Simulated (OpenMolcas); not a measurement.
**C6H12 (cis-3-Methyl-2-pentene): a chain of runs**

Aim: the energy (HF/ANO-XS-MB), then a single-point energy (CASSCF(4,4)/ANO-XS-VDZ), then a single-point energy (CASPT2(4,4)/ANO-XS-VDZ) of C6H12 (cis-3-Methyl-2-pentene). 

The calculation is run with OpenMolcas 26.06.

## Step 1: The molecule

The species is C6H12 (18 atoms), meant as a singlet with charge 0. SMILES: `C/C=C(/C)CC`. Geometry: relaxed at GFN2-xTB. This is one conformer, not always the lowest.

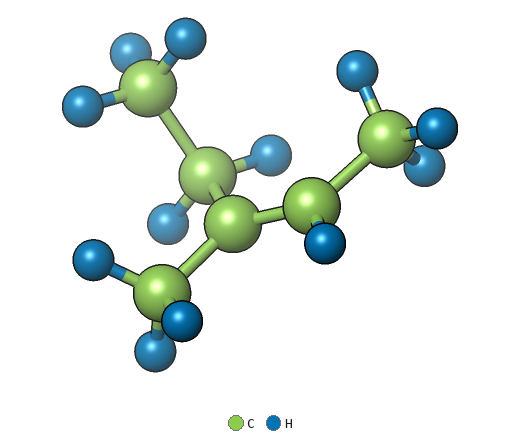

Viewed from a chosen angle; carbon green, hydrogen blue.

## Step 2: A single-point energy at HF/ANO-XS-MB (DKH2) (run 1)

geom.xyz

```xyz
18

C      1.142310     1.712060     0.937610
C      1.347590     0.381960     0.276970
C      0.429130    -0.292060    -0.404340
C      0.729480    -1.615700    -1.042370
C     -0.984990     0.197130    -0.578920
C     -1.904210    -0.353110     0.513020
H      1.041210     2.500750     0.190240
H      0.242490     1.716970     1.549670
H      1.990240     1.956170     1.572070
H      2.342690    -0.034300     0.363990
H      0.027200    -2.372690    -0.694900
H      1.738950    -1.945460    -0.810790
H      0.626870    -1.542440    -2.125280
H     -1.359860    -0.124400    -1.553310
H     -1.009450     1.287230    -0.551990
H     -2.918650     0.016910     0.378850
H     -1.552270    -0.049030     1.496270
H     -1.928740    -1.440000     0.483200
```

step1.input

```
&GATEWAY
 COORD = geom.xyz
 BASIS = ANO-XS-MB
 GROUP = NoSym

&SEWARD
 RELATIVISTIC = R02E00

&SCF
 PRORBITALS = 0
```

Started as:

```console
$ export MOLCAS_MEM=1860
$ pymolcas step1.input > step1.log
```

The log of the run:

```text
--- Start Module: gateway ---
[...]
--- Stop Module: gateway /rc=_RC_ALL_IS_WELL_ ---
--- Start Module: seward ---
[...]
      Basis functions           42
--- Stop Module: seward /rc=_RC_ALL_IS_WELL_ ---
[...]
--- Start Module: scf ---
[...]
       Convergence after  10 Iterations
[...]
::    Total SCF energy                               -233.6062176086
[...]
      Total spin, S                                     0.0000000000
[...]
      Total electronic charge=   48.000000
      Total            charge=   -0.000000
[...]
      Dipole Moment (debye):
      Origin of the operator (angstrom)=    0.0993    0.0040   -0.0390
                   X= -2.1295E-01               Y=  1.0214E-02               Z= -9.9216E-02           Total=  2.3515E-01
      Quadrupole Moment (debye*angstrom):
[...]
--- Stop Module: scf /rc=_RC_ALL_IS_WELL_ ---
[...]
```

Wall time 2.4 s (1 thread of Arm Neoverse V1, shared host); peak memory 0.38 GiB.

## Step 3: A single-point energy at CASSCF(4,4)/ANO-XS-VDZ (DKH2, RICD fitting) (run 2)

geom.xyz is that of step 2.

step2.input

```
>>> EXPORT MOLCAS_PRINT=2

&GATEWAY
  Coord=geom.xyz
  Basis=ANO-XS-MB
  Group=NoSym

&SEWARD
  Relativistic=R02E00

&RASSCF
  FileOrb=$CurrDir/step1.ScfOrb
  Spin=1
  Nactel=4 0 0
  Inactive=22
  Ras2=4
  OrbListing=Nothing
>>> COPY $Project.RunFile RUNFIL1
>>> COPY $Project.RasOrb INPORB

&GATEWAY
  Coord=geom.xyz
  Basis=ANO-XS-VDZ
  Group=NoSym
  RICD

&SEWARD
  Relativistic=R02E00
>>> COPY $Project.RunFile RUNFIL2

&EXPBAS

&RASSCF
  FileOrb=$Project.ExpOrb
  Spin=1
  Nactel=4 0 0
  Inactive=22
  Ras2=4
  OrbListing=Nothing
```

Started as:

```console
$ export MOLCAS_MEM=1860
$ pymolcas step2.input > step2.log
```

The log of the run:

```text
--- Start Module: gateway ---
[...]
--- Stop Module: gateway /rc=_RC_ALL_IS_WELL_ ---
[...]
      Basis functions           42
[...]
      Number of active orbitals                  4
[...]
      Spin quantum number                      0.0
[...]
      Active orbitals                            4
[...]
      Number of CSFs                            20
[...]
      Number of root(s) required                 1
[...]
      Convergence after 34 iterations
[...]
      printout of CI-coefficients larger than  0.05 for root  1
      energy=    -233.649793
      conf/sym  1111     Coeff  Weight
             1  2200  -0.97271 0.94616
             6  2020   0.21065 0.04437
            14  0202   0.08152 0.00665
      Natural orbitals and occupation numbers for root  1
      sym 1:   1.983401   1.908179   0.092066   0.016354
      ************************************************************************************************************************
      *                                                    Final results                                                     *
[...]
::    RASSCF root number  1 Total energy:   -233.64979345
[...]
      Basis functions           78
[...]
--- Start Module: expbas ---
[...]
--- Stop Module: expbas /rc=_RC_ALL_IS_WELL_ ---
--- Start Module: rasscf ---
[...]
      Convergence after 11 iterations
[...]
      Natural orbitals and occupation numbers for root  1
      sym 1:   1.981967   1.916544   0.083691   0.017797
      ************************************************************************************************************************
      *                                                    Final results                                                     *
[...]
::    RASSCF root number  1 Total energy:   -234.21581492
[...]
      Total electronic charge=   48.000000
      Total            charge=   -0.000000
[...]
      Dipole Moment (debye):
      Origin of the operator (angstrom)=    0.0993    0.0040   -0.0390
                   X= -1.7959E-01               Y=  6.3497E-02               Z= -3.5602E-02           Total=  1.9379E-01
      Quadrupole Moment (debye*angstrom):
[...]
--- Stop Module: rasscf /rc=_RC_ALL_IS_WELL_ ---
[...]
```

Run time: 6.9 s. Hardware: 1 thread of Arm Neoverse V1, shared host; peak memory 0.38 GiB.

## Step 4: The energy at CASPT2(4,4)/ANO-XS-VDZ (DKH2, RICD fitting, ipea shift 0.25 Eh, pt2 variant SS) (run 3)

geom.xyz is that of step 3.

step3.inp

```
&GATEWAY
Coord=geom.xyz
Basis=ANO-XS-VDZ
Group=NoSym
RICD
&SEWARD
Relativistic=R02E00
&RASSCF
FileOrb=$CurrDir/step2.RasOrb
Spin=1
Nactel=4 0 0
Inactive=22
Ras2=4
OrbListing=Nothing
&CASPT2
Imaginary=0.2
```

Started as:

```console
$ export MOLCAS_MEM=1860
$ pymolcas step3.inp > step3.log
```

The log of the run:

```text
--- Start Module: gateway ---
[...]
--- Stop Module: gateway /rc=_RC_ALL_IS_WELL_ ---
[...]
      Basis functions           78
[...]
--- Start Module: rasscf ---
[...]
      Number of active orbitals                  4
[...]
      Spin quantum number                      0.0
[...]
      Active orbitals                            4
[...]
      Number of CSFs                            20
[...]
      Number of root(s) required                 1
[...]
      Convergence after  4 iterations
[...]
      printout of CI-coefficients larger than  0.05 for root  1
      energy=    -234.215815
      conf/sym  1111     Coeff  Weight
             1  2200  -0.97449 0.94963
             6  2020   0.20046 0.04018
            14  0202   0.08580 0.00736
      Natural orbitals and occupation numbers for root  1
      sym 1:   1.981967   1.916544   0.083692   0.017797
      ************************************************************************************************************************
      *                                                    Final results                                                     *
[...]
::    RASSCF root number  1 Total energy:   -234.21581492
[...]
      Total electronic charge=   48.000000
      Total            charge=   -0.000000
[...]
      Dipole Moment (debye):
      Origin of the operator (angstrom)=    0.0993    0.0040   -0.0390
                   X= -1.7960E-01               Y=  6.3468E-02               Z= -3.5600E-02           Total=  1.9379E-01
      Quadrupole Moment (debye*angstrom):
[...]
--- Stop Module: rasscf /rc=_RC_ALL_IS_WELL_ ---
[...]
--- Start Module: caspt2 ---
[...]
      E2 (Variational):          -0.4955767416
      Total energy:            -234.7113916612
[...]
      Reference weight:           0.84084
[...]
::    CASPT2 Root  1     Total energy:   -234.71139166
[...]
--- Stop Module: caspt2 /rc=_RC_ALL_IS_WELL_ ---
[...]
```

It took 3.9 s on 1 thread of Arm Neoverse V1, shared host; peak memory 0.083 GiB.

## Step 5: Outcome

```
                                                     quantity          value
                            run 1, HF/ANO-XS-MB: total energy  -233.60622 Eh
                           run 1, HF/ANO-XS-MB: dipole moment         0.24 D
                             run 1, HF/ANO-XS-MB: HOMO energy      -11.68 eV
                             run 1, HF/ANO-XS-MB: LUMO energy        3.22 eV
                           run 1, HF/ANO-XS-MB: HOMO–LUMO gap       14.90 eV
                  run 2, CASSCF(4,4)/ANO-XS-VDZ: total energy  -234.21581 Eh
run 2, CASSCF(4,4)/ANO-XS-VDZ: dipole moment (CASSCF density)         0.19 D
                  run 3, CASPT2(4,4)/ANO-XS-VDZ: total energy  -234.71139 Eh
run 3, CASPT2(4,4)/ANO-XS-VDZ: dipole moment (CASSCF density)         0.19 D
```

Mulliken charges (run 1, HF/ANO-XS-MB) run from -0.75 on C1 to +0.25 on H9; they depend strongly on the basis. Mulliken charges (run 3, CASPT2(4,4)/ANO-XS-VDZ) of the CASSCF density run from -0.51 on C1 to +0.17 on H15.
